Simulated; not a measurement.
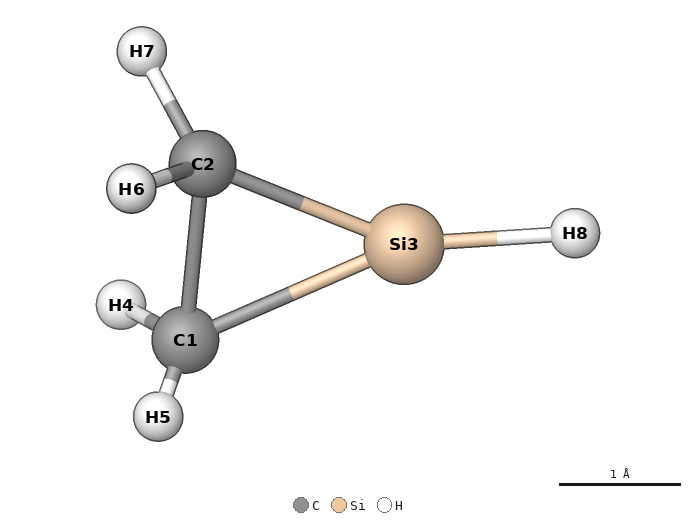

Source: calculation with the program.

Orthographic view with a scale bar. State: charge +1, singlet. Geometry: atoms displaced at random (about 0.13 Å) from a stationary point of GFN2-xTB.

Give an XYZ file in the frame of the picture: x to the right, y up, z towards the viewer, origin at the mean of the atomic positions.

```xyz
8
C2H5Si
C   -0.45  -0.80  -0.30
C   -0.31   0.65   0.38
Si   1.36  -0.01  -0.10
H   -0.98  -0.51  -1.36
H   -0.68  -1.44  -0.09
H   -0.90   0.45   1.50
H   -0.81   1.58   0.02
H    2.77   0.08  -0.06
```

Run time: the CCSD(T)/def2-TZVPP run behind this (8 atoms in its input) took 77 s of wall time on 4 threads (processor not recorded). The program was a development build.
